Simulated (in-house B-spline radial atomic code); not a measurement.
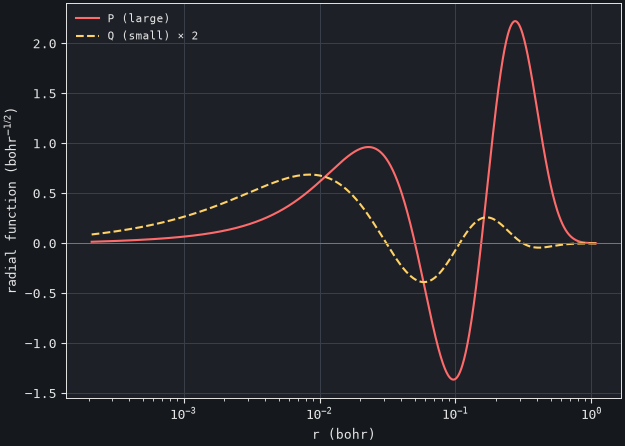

Am⁵⁰⁺ (Z = 95, 45 electrons); electrons: [Kr] 4d9 (4d3/2: 3, 4d5/2: 6). All numbers are computed, not measured: Dirac-Hartree-Fock, average of configuration, Fermi nucleus, basis-set limit (an in-house B-spline radial code).

The plot shows the large and small radial components of one occupied spinor.

Q: Which spinor (n, l, j) is it?

Answer: It is 4p1/2. The spinor has κ = 1: the large component has l = 1 and 2 radial nodes (r = 0.0504 and 0.155 bohr), the small one has l = 0. The small component carries 0.47 % of the norm; ⟨r⟩ = 0.281 bohr and the eigenvalue is −3629 eV. The nodes of P give n − l − 1 and its extent picks the shell; Q has as many nodes as P for κ < 0 and one more for κ > 0.

Run time: the run behind this took 0.47 s (wall time) on one thread (processor not recorded).
